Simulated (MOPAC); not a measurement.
**CF₃S: frequency calculation**

System: CF₃S, multiplicity 2, SMILES FC(F)(F)[S].
Method: PM6-D3H4, unrestricted, dispersion D3H4 (MOPAC 23.2.5).

The geometry was optimised with PM6-D3H4.

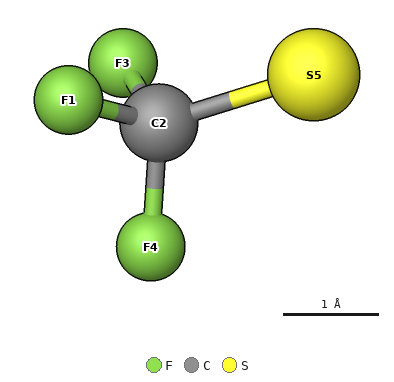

Fig. 1: The structure (ball-and-stick view, seen at a tilt; atoms are numbered from 1 in the order of the input).

Input file (cf3s.mop)
```
PM6-D3H4 FORCE UHF DOUBLET CHARGE=0 THERMO(200,600,200) THREADS=1 AUX(PRECISION=6)
CF3S, PM6-D3H4
FC(F)(F)[S]
F 0.227216 1 0.109049 1 1.326171 1
C 0.005373 1 -0.045905 1 0.021029 1
F -1.211836 1 -0.580253 1 -0.084689 1
F 0.857871 1 -0.990314 1 -0.376412 1
S 0.149814 1 1.475310 1 -0.908034 1
```

Run on 1 thread of Arm Neoverse N1, 98 GiB of memory available, shared host.

Run as:
```bash
mopac cf3s.mop
```

Output
```
MOPAC v23.2.5
PM6-D3H4 CALCULATION RESULTS

 *  PM6-D3H4   - CORRECT DISPERSION AND HYDROGEN BOND TERMS USING THE D3H4 METHOD
 *  DOUBLET    - SPIN STATE DEFINED AS A DOUBLET
 *  UHF        - UNRESTRICTED HARTREE-FOCK CALCULATION
 *
 *
 *
 *                 CHARGE ON SYSTEM = 0
 *
 *
 *
 *  FORCE      - FORCE CALCULATION SPECIFIED
 *  THREADS=1  - MULTI-THREADING NOT USED
 *  AUX        - OUTPUT AUXILIARY INFORMATION
 *  THERMO     - THERMODYNAMIC QUANTITIES TO BE CALCULATED
PM6-D3H4 FORCE UHF DOUBLET CHARGE=0 THERMO(200,600,200) THREADS=1 AUX(PRECISION=6)
 CF3S, PM6-D3H4
 FC(F)(F)[S]
   ATOM   CHEMICAL          X               Y               Z
  NUMBER   SYMBOL      (ANGSTROMS)     (ANGSTROMS)     (ANGSTROMS)

     1       F          0.22721600  *   0.10904900  *   1.32617100  *
     2       C          0.00537300  *  -0.04590500  *   0.02102900  *
     3       F         -1.21183600  *  -0.58025300  *  -0.08468900  *
     4       F          0.85787100  *  -0.99031400  *  -0.37641200  *
     5       S          0.14981400  *   1.47531000  *  -0.90803400  *

          CARTESIAN COORDINATES

    NO.       ATOM           X           Y           Z

     1         F          0.2272      0.1090      1.3262
     2         C          0.0054     -0.0459      0.0210
     3         F         -1.2118     -0.5803     -0.0847
     4         F          0.8579     -0.9903     -0.3764
     5         S          0.1498      1.4753     -0.9080

           Empirical Formula: C F3 S  =     5 atoms

      MOLECULAR POINT GROUP   :   C3v

 DOUBLET STATE CALCULATION

          UHF CALCULATION, NO. OF ALPHA ELECTRONS =   16
                           NO. OF BETA  ELECTRONS =   15

          HEAT OF FORMATION =    -129.566209 KCALS/MOLE

          CARTESIAN COORDINATE DERIVATIVES

   NUMBER  ATOM         X            Y            Z

     1       F     -0.000909     0.000273    -0.000869
     2       C      0.003426     0.002633    -0.001784
     3       F     -0.001456    -0.002532     0.000282
     4       F     -0.001582     0.000277     0.001151
     5       S      0.000521    -0.000651     0.001220

 DIPOLE           X         Y         Z       TOTAL
 POINT-CHG.     0.543    -0.652     1.038     1.341
 HYBRID         0.169    -0.216     0.329     0.428
 SUM            0.713    -0.869     1.367     1.769

          GRADIENT NORM =   0.00618

          TIME FOR SCF CALCULATION =    0.02

          TIME FOR DERIVATIVES     =    0.01

          MOLECULAR WEIGHT =  101.07

          ROTATIONAL CONSTANTS IN CM(-1)

          A =    0.19607132   B =    0.11018830   C =    0.10991020

           PRINCIPAL MOMENTS OF INERTIA IN UNITS OF 10**(-40)*GRAM-CM**2

          A =      142.7682   B =      254.0447   C =      254.6875

          ORIENTATION OF MOLECULE IN FORCE CALCULATION

    NO.       ATOM         X         Y         Z

     1          F      -1.4435    0.1354   -0.2125
     2          C      -0.1106    0.1354   -0.2125
     3          F       0.2576    1.4170   -0.2125
     4          F       0.2464   -0.3503   -1.4013
     5          S       0.5982   -0.7630    1.1618

    FIRST DERIVATIVES WILL BE USED IN THE CALCULATION OF SECOND DERIVATIVES

          ESTIMATED TIME TO COMPLETE CALCULATION =        0.70 SECONDS

    FOR POINT-GROUP C3v  THERE ARE   6 UNIQUE SYMMETRY FUNCTIONS.

 STEP:   1 TIME =     0.02 SECS, INTEGRAL =      0.02 TIME LEFT: 172799.96
 STEP:   2 TIME =     0.62 SECS, INTEGRAL =      0.63 TIME LEFT: 172799.34
 STEP:   3 TIME =     0.27 SECS, INTEGRAL =      0.90 TIME LEFT: 172799.08
 STEP:   4 TIME =     0.03 SECS, INTEGRAL =      0.93 TIME LEFT: 172799.05
 STEP:   5 TIME =     0.02 SECS, INTEGRAL =      0.95 TIME LEFT: 172799.03
 STEP:   6 TIME =     0.02 SECS, INTEGRAL =      0.96 TIME LEFT: 172799.02
 STEP:   7                       INTEGRAL =      0.96 TIME LEFT: 172799.02
 STEP:   8                       INTEGRAL =      0.96 TIME LEFT: 172799.02
 STEP:   9                       INTEGRAL =      0.96 TIME LEFT: 172799.02
 STEP:  10                       INTEGRAL =      0.96 TIME LEFT: 172799.02
 STEP:  11                       INTEGRAL =      0.96 TIME LEFT: 172799.02
 STEP:  12                       INTEGRAL =      0.96 TIME LEFT: 172799.02
 STEP:  13 TIME =     0.38 SECS, INTEGRAL =      1.34 TIME LEFT: 172798.64
 STEP:  14 TIME =     0.02 SECS, INTEGRAL =      1.35 TIME LEFT: 172798.62
 STEP:  15 TIME =     0.19 SECS, INTEGRAL =      1.54 TIME LEFT: 172798.44

(To convert to Hartree/Bohr^2, multiply by (10^(-21) x N x a0^2)/(4.184 x 627.51) =  0.0642)

           FORCE MATRIX IN MILLIDYNES/ANGSTROM

                  F  1       C  2       F  3       F  4       S  5
 ------------------------------------------------------------------
     F    1   8.150214
     C    2   6.021482  13.634214
     F    3   1.350067   6.045441   8.150214
     F    4   1.445240   6.021452   1.350067   8.150214
     S    5   0.729266   2.463525   0.734849   0.730036   4.040119

          HEAT OF FORMATION =    -129.566209 KCALS/MOLE

          ZERO POINT ENERGY       9.181 KCAL/MOL

           NORMAL COORDINATE ANALYSIS (Total motion = 1 Angstrom)

   Root No.       1         2         3         4         5         6         7         8

                 1 E       1 E       1 A1      2 E       2 E       2 A1      3 A1      3 E

                 249.2     249.2     439.0     465.3     465.4     752.3    1185.6    1308.1

           1   -0.0636   -0.1151    0.0280   -0.1066   -0.1845    0.1728   -0.1780   -0.1101
           2   -0.0098    0.1902    0.1118    0.1813   -0.1386    0.0288    0.0010   -0.0035
           3   -0.1768   -0.1816   -0.1717    0.1496   -0.0369   -0.0448   -0.0016   -0.0013
           4   -0.0631   -0.1144    0.0435   -0.1018   -0.1804    0.1224    0.1726    0.2201
           5   -0.1181    0.0317   -0.0537   -0.1894    0.0507   -0.1528   -0.2146    0.4428
           6   -0.0435    0.0798    0.0838   -0.0694    0.1262    0.2363    0.3328    0.1717
           7    0.1261   -0.0946   -0.1184   -0.0859    0.2159   -0.0754    0.0461   -0.0620
           8   -0.1610    0.0262   -0.0018   -0.1989   -0.0631   -0.1605    0.1723   -0.2292
           9    0.2433    0.0693   -0.1675   -0.0385   -0.1524   -0.0415   -0.0048    0.0053
          10   -0.1452    0.0595   -0.1199    0.2277    0.0362   -0.0758    0.0466    0.0318
          11    0.0161   -0.1747    0.1543    0.0834    0.1827    0.1002   -0.0636   -0.0492
          12   -0.1235    0.2170   -0.0676   -0.0872    0.1420    0.1301   -0.1596   -0.1133
          13    0.0726    0.1319    0.1084    0.0173    0.0275   -0.0587   -0.0141    0.0006
          14    0.1359   -0.0366   -0.1365    0.0320   -0.0077    0.0760    0.0154    0.0011
          15    0.0501   -0.0920    0.2097    0.0119   -0.0192   -0.1145   -0.0263    0.0004

   Root No.       9

                 3 E

                1308.1

           1   -0.2226
           2    0.0007
           3    0.0005
           4    0.4514
           5   -0.1069
           6   -0.3030
           7   -0.0044
           8   -0.0098
           9    0.0014
          10   -0.0577
          11    0.0764
          12    0.1891
          13   -0.0004
          14    0.0002
          15    0.0003

           MASS-WEIGHTED COORDINATE ANALYSIS (NORMAL COORDINATES)

   Root No.       1         2         3         4         5         6         7         8

                 1 E       1 E       1 A1      2 E       2 E       2 A1      3 A1      3 E

                 249.2     249.2     439.0     465.3     465.4     752.3    1185.6    1308.1

           1   -0.1327   -0.2365    0.0548   -0.2293   -0.3955    0.3906   -0.3838   -0.2167
           2   -0.0204    0.3909    0.2190    0.3899   -0.2971    0.0650    0.0021   -0.0069
           3   -0.3688   -0.3731   -0.3364    0.3218   -0.0791   -0.1012   -0.0034   -0.0025
           4   -0.1047   -0.1869    0.0678   -0.1741   -0.3076    0.2199    0.2959    0.3446
           5   -0.1959    0.0519   -0.0836   -0.3239    0.0865   -0.2746   -0.3679    0.6931
           6   -0.0722    0.1303    0.1305   -0.1186    0.2152    0.4246    0.5706    0.2688
           7    0.2631   -0.1944   -0.2320   -0.1847    0.4629   -0.1703    0.0995   -0.1220
           8   -0.3358    0.0538   -0.0036   -0.4278   -0.1353   -0.3628    0.3714   -0.4512
           9    0.5075    0.1424   -0.3283   -0.0829   -0.3267   -0.0939   -0.0103    0.0104
          10   -0.3028    0.1223   -0.2350    0.4897    0.0776   -0.1712    0.1005    0.0626
          11    0.0336   -0.3590    0.3023    0.1794    0.3916    0.2264   -0.1371   -0.0968
          12   -0.2576    0.4460   -0.1324   -0.1876    0.3044    0.2941   -0.3442   -0.2230
          13    0.1968    0.3520    0.2758    0.0483    0.0766   -0.1723   -0.0396    0.0016
          14    0.3682   -0.0977   -0.3473    0.0893   -0.0215    0.2231    0.0432    0.0029
          15    0.1356   -0.2455    0.5337    0.0331   -0.0536   -0.3361   -0.0738    0.0011

   Root No.       9

                 3 E

                1308.1

           1   -0.4143
           2    0.0013
           3    0.0009
           4    0.6680
           5   -0.1582
           6   -0.4483
           7   -0.0082
           8   -0.0182
           9    0.0026
          10   -0.1074
          11    0.1422
          12    0.3520
          13   -0.0009
          14    0.0004
          15    0.0007

          DESCRIPTION OF VIBRATIONS

 VIBRATION          2    1E          ATOM PAIR     ENERGY CONTRIBUTION    RADIAL
 FREQUENCY           249.24         F 1 -- F 4         +19.8% (121.0%)      0.0%
 TRANSITION DIPOLE   0.0882         C 2 -- S 5         +15.3% (106.4%)      0.0%
 TRAVEL (Ang.)       0.2152         C 2 -- F 3         +13.8% (101.1%)      0.0%
 REDUCED MASS        5.8417         F 1 -- F 3         +12.8% ( 97.2%)      7.5%
 EFFECTIVE MASS     21.5883         F 3 -- F 4         +12.6% ( 96.7%)      8.1%
 FORCE CONSTANT      0.2138         C 2 -- F 4         +12.2% ( 95.0%)      0.7%
                            F 1 -- C 2         +12.1% ( 94.8%)      0.7%

 VIBRATION          3    1A1         ATOM PAIR     ENERGY CONTRIBUTION    RADIAL
 FREQUENCY           438.96         F 3 -- S 5         +28.0% ( 81.0%)     58.7%
 TRANSITION DIPOLE   1.5595         C 2 -- S 5         +17.8% ( 64.6%)    100.0%
 TRAVEL (Ang.)       0.1309         F 1 -- C 2          +9.5% ( 47.2%)      0.1%
 REDUCED MASS        8.9636         C 2 -- F 4          +9.5% ( 47.2%)      0.1%
 EFFECTIVE MASS     25.5860
 FORCE CONSTANT      1.0176

 VIBRATION          5    2E          ATOM PAIR     ENERGY CONTRIBUTION    RADIAL
 FREQUENCY           465.40         F 1 -- F 4         +17.4% (102.8%)      0.0%
 TRANSITION DIPOLE   0.9194         C 2 -- F 3         +17.3% (102.3%)      0.0%
 TRAVEL (Ang.)       0.1727         F 1 -- F 3         +14.1% ( 92.3%)     74.4%
 REDUCED MASS        4.8591         F 3 -- F 4         +14.0% ( 92.2%)     75.2%
 EFFECTIVE MASS     18.6019         C 2 -- S 5         +13.5% ( 90.4%)      0.0%
 FORCE CONSTANT      0.6201         C 2 -- F 4         +10.8% ( 81.1%)      3.1%
                            F 1 -- C 2         +10.8% ( 80.8%)      3.2%

 VIBRATION          6    2A1         ATOM PAIR     ENERGY CONTRIBUTION    RADIAL
 FREQUENCY           752.26         C 2 -- S 5         +19.2% ( 87.4%)    100.0%
 TRANSITION DIPOLE   2.2008         C 2 -- F 3         +12.9% ( 71.7%)      8.6%
 TRAVEL (Ang.)       0.1515         C 2 -- F 4         +12.9% ( 71.6%)      6.9%
 REDUCED MASS        3.9030         F 1 -- C 2         +12.9% ( 71.6%)      6.9%
 EFFECTIVE MASS     19.1243         F 3 -- F 4         +11.5% ( 67.7%)    100.0%
 FORCE CONSTANT      1.3013         F 1 -- F 3         +11.5% ( 67.7%)    100.0%
                            F 1 -- F 4         +11.5% ( 67.6%)    100.0%

 VIBRATION          7    3A1         ATOM PAIR     ENERGY CONTRIBUTION    RADIAL
 FREQUENCY          1185.62         C 2 -- F 3         +21.1% ( 74.7%)     46.7%
 TRANSITION DIPOLE   3.5901         F 1 -- C 2         +21.1% ( 74.6%)     49.8%
 TRAVEL (Ang.)       0.1082         C 2 -- F 4         +21.1% ( 74.6%)     49.7%
 REDUCED MASS        4.8564         C 2 -- S 5         +14.8% ( 62.6%)    100.0%
 EFFECTIVE MASS     15.1047
 FORCE CONSTANT      4.0221

 VIBRATION          9    3E          ATOM PAIR     ENERGY CONTRIBUTION    RADIAL
 FREQUENCY          1308.08         F 1 -- C 2         +28.2% ( 86.8%)     83.7%
 TRANSITION DIPOLE   2.9563         C 2 -- F 4         +27.2% ( 85.3%)     79.8%
 TRAVEL (Ang.)       0.0894         C 2 -- F 3         +17.5% ( 68.3%)      0.4%
 REDUCED MASS        6.4481         C 2 -- S 5         +17.4% ( 68.2%)      0.0%
 EFFECTIVE MASS     14.1374
 FORCE CONSTANT      6.5006

      SYMMETRY NUMBER FOR POINT-GROUP C3v =  3

          SYSTEM IS A GROUND STATE

 FC(F)(F)[S]
 CF3S, PM6-D3H4

          MOLECULE IS NOT LINEAR

          THERE ARE  9 GENUINE VIBRATIONS IN THIS SYSTEM
          THIS THERMODYNAMICS CALCULATION IS LIMITED TO
          MOLECULES WHICH HAVE NO INTERNAL ROTATIONS

                    CALCULATED THERMODYNAMIC PROPERTIES
                                          *
   TEMP. (K)   PARTITION FUNCTION   H.O.F.    ENTHALPY  HEAT CAPACITY ENTROPY
                                   KCAL/MOL   CAL/MOLE    CAL/K/MOL  CAL/K/MOL

 298.00  VIB.     0.3001D+01                  1180.4220     8.7987     6.1452
         ROT.     0.3614D+05                   888.2803     2.9808    23.8369
         INT.     0.1085D+06                  2068.7023    11.7795    29.9820
         TRA.     0.9823D+27                  1480.4672     4.9680    39.7474
         TOT.                     -129.566    3549.1695    16.7476    69.7294

 200.00  VIB.     0.1623D+01                   448.2577     5.9823     3.2031
         ROT.     0.1987D+05                   596.1613     2.9808    22.6482
         INT.     0.3224D+05                  1044.4190     8.9631    25.8513
         TRA.     0.5401D+27                   993.6021     4.9680    37.7662
         TOT.                     -131.077    2038.0211    13.9311    63.6176

 400.00  VIB.     0.6027D+01                  2193.0367    10.9527     9.0520
         ROT.     0.5620D+05                  1192.3226     2.9808    24.7143
         INT.     0.3387D+06                  3385.3593    13.9335    33.7663
         TRA.     0.1528D+28                  1987.2043     4.9680    41.2098
         TOT.                     -127.743    5372.5635    18.9016    74.9762

 600.00  VIB.     0.2332D+02                  4685.2599    13.6946    14.0670
         ROT.     0.1033D+06                  1788.4838     2.9808    25.9229
         INT.     0.2408D+07                  6473.7437    16.6754    39.9899
         TRA.     0.2806D+28                  2980.8064     4.9680    43.2242
         TOT.                     -123.661    9454.5501    21.6434    83.2141

   *: NOTE: HEATS OF FORMATION ARE RELATIVE TO THE
            ELEMENTS IN THEIR STANDARD STATE AT 298K
              (=  Standard Enthalpy of Formation).

            Hvib:  Zero-point energy is not included.
                   frequencies of less than zero cm-1 are not included.
            Hrot = (3/2)RT
            Htra = (3/2)RT + pV = (5/2)RT

            Heat capacity is Cp, not Cv

           FORCE CONSTANT IN CARTESIAN COORDINATES (Millidynes/A)

    ATOM   CHEMICAL       X               Y               Z
   NUMBER   SYMBOL  FORCE CONSTANT  FORCE CONSTANT  FORCE CONSTANT

      1       F        8.042922        0.843440        0.761298
      2       C        8.120110        7.973248        7.393381
      3       F        1.410650        7.481028        0.755982
      4       F        1.439385        1.940438        6.267837
      5       S        0.880334        1.210472        2.513985

 *                    *
 * JOB ENDED NORMALLY *
 *                    *

 TOTAL JOB TIME:             1.56 SECONDS

 == MOPAC DONE ==
```

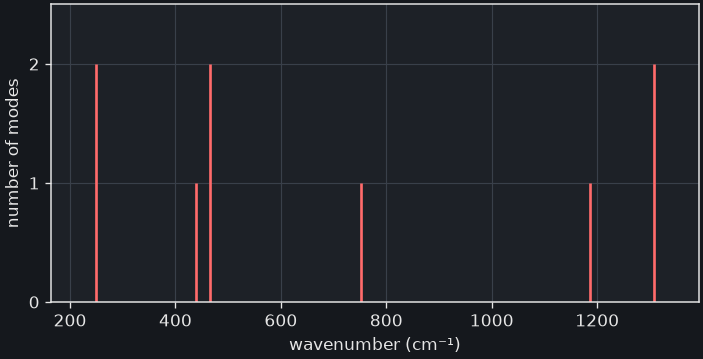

Fig. 2: Harmonic vibrational wavenumbers from the force constants; neighbouring modes closer than 5 cm⁻¹ are counted in one stick. 9 modes from 249 to 1308 cm⁻¹, none imaginary.

Key numbers

| quantity | value |
| --- | --- |
| outcome | converged |
| heat of formation | −129.57 kcal/mol |
| basis functions | 25 |
| zero-point energy | 0.014631 hartree |
| wavenumbers, lowest and highest | 249 and 1308 cm⁻¹ |
| wall time | 1.9 s |
| peak memory | 0.084 GiB |

Notes

MOPAC's energies along a path are heats of formation.
